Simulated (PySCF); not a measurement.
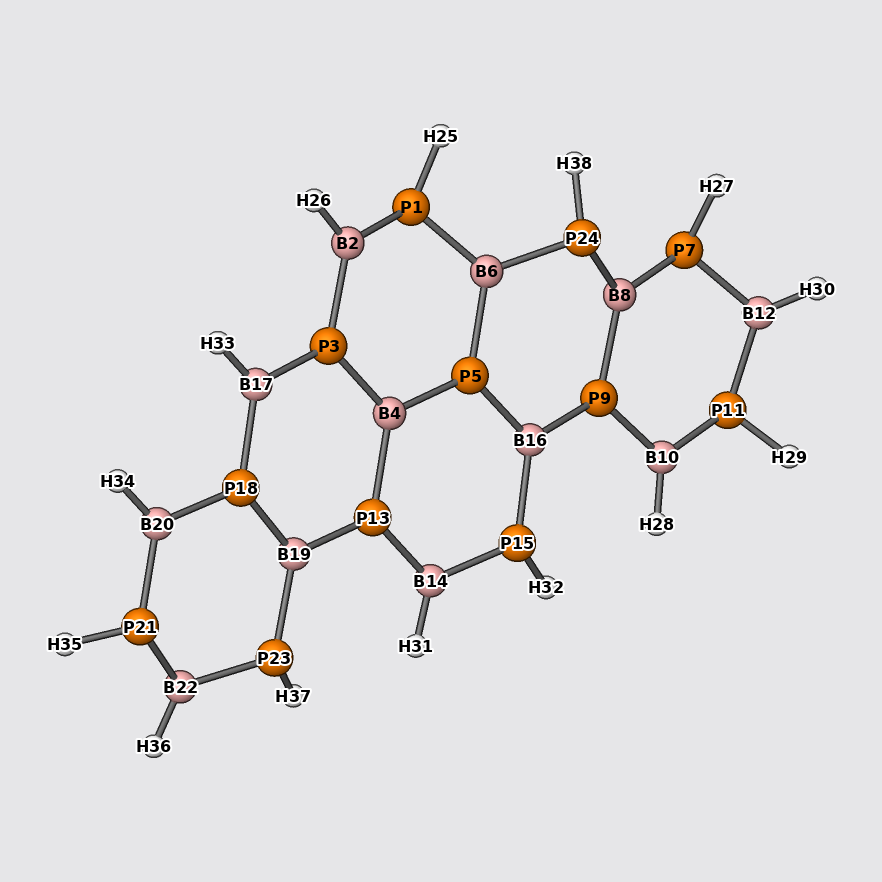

The questions are on isotropic NMR shieldings of the B atoms. Computed geometry: GFN2-xTB optimisation. No frequency run is at hand to confirm it as a minimum. Method: GIAO KT3/pcSseg-1 NMR shielding, non-relativistic, gas phase (PySCF 2.14.0).

Give the isotropic NMR shieldings of the B atoms atom by atom.

```tsv
atom	σ (ppm)
B2	54.5
B4	71.2
B6	55.6
B8	48.9
B10	52.9
B12	37.9
B14	61.7
B16	66.4
B17	59.0
B19	59.1
B20	50.7
B22	44.9
```

The geometry is semi-empirical. Around B, P such bond lengths and angles can be off by a tenth of an ångström or more and by several degrees, and values that hang on the shape move with them.

Run time: the KT3/pcSseg-1 NMR shielding run behind this (38 atoms in its input) needed 57 s (wall time) on 2 threads of Arm Neoverse N1, with a peak memory of 1.1 GiB. The host was shared, so the time is rough.
